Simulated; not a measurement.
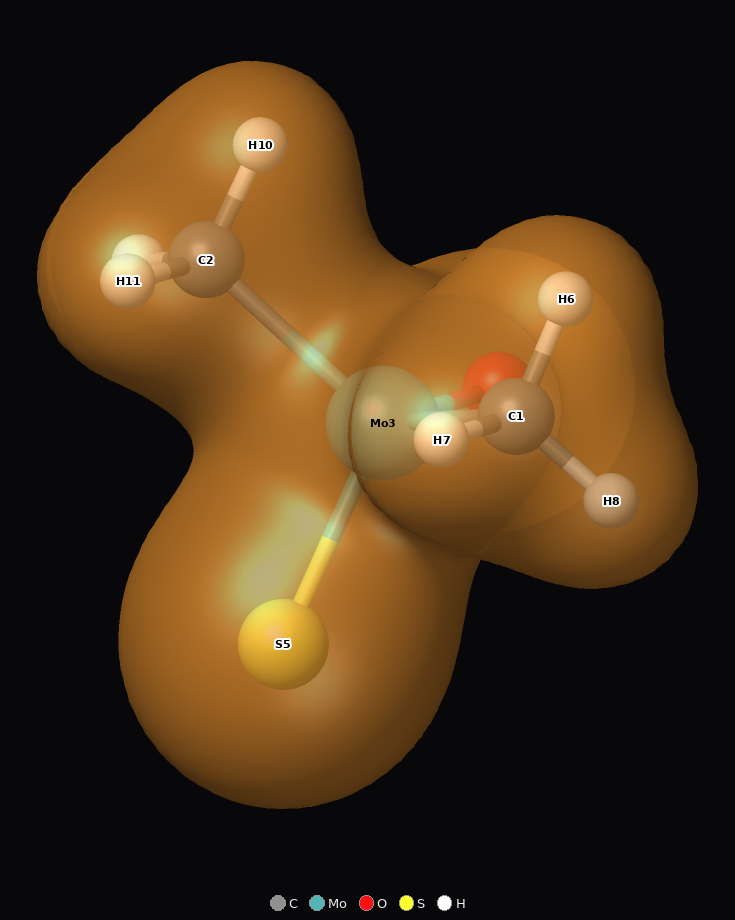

Figure 1: C2H6MoOS. Isosurface of the electron density at 0.1 e/Å³ (orange), seen at an oblique angle.

Geometry: PBE0-D4/def2-SVP; core potentials replace the inner electrons of Mo.

The calculation used isolated molecule in a Gaussian basis; Kohn-Sham density functional theory, functional PBE0.

Input file:

```
crystal:
  periodic: [false, false, false]
  atoms:
    - symbol: C
      position_ang: [-1.636433, 0.324967, 0.544039]
    - symbol: C
      position_ang: [1.624481, -0.888660, 0.251737]
    - symbol: Mo
      position_ang: [0.044364, 0.111092, -0.672566]
    - symbol: O
      position_ang: [-0.403176, -0.769800, -2.012655]
    - symbol: S
      position_ang: [0.708866, 2.034134, -1.232327]
    - symbol: H
      position_ang: [-1.958918, -0.690433, 0.838152]
    - symbol: H
      position_ang: [-1.359910, 0.910367, 1.437219]
    - symbol: H
      position_ang: [-2.472302, 0.827302, 0.033349]
    - symbol: H
      position_ang: [2.492513, -1.021629, -0.411940]
    - symbol: H
      position_ang: [1.251107, -1.884738, 0.551535]
    - symbol: H
      position_ang: [1.938989, -0.316557, 1.140861]
basis:
  gaussian:
    orbitals: def2-TZVPD
hamiltonian:
  xc: pbe0
output:
  forces: true
  orbitals: {seedname: orbitals}
```

Command:

```sh
dft run input.yaml --threads 2 --pin off --max-ram 5220MiB --events-out events.jsonl --progress --plain --runs-dir runs
```

### What does this surface tell about the bonding?

At this value the surface is in one piece. It bridges the sampled Mo–O (1.66 Å), C–Mo (2.09 Å), Mo–S (2.11 Å) and C–H (1.10 Å) contacts, where the density stays above the isovalue. On the grid the lowest density along these lines, outside the cores, is 1.9 e/Å³ (Mo–O, 1.66 Å), 0.92 e/Å³ (C–Mo, 2.09 Å), 1.1 e/Å³ (Mo–S, 2.11 Å) and 1.8 e/Å³ (C–H, 1.10 Å).

Run time: the run behind this (11 atoms in its input) needed 16 s of wall time on 2 threads of Arm Neoverse V1. The host was shared, so the time is rough. The program was a development build.
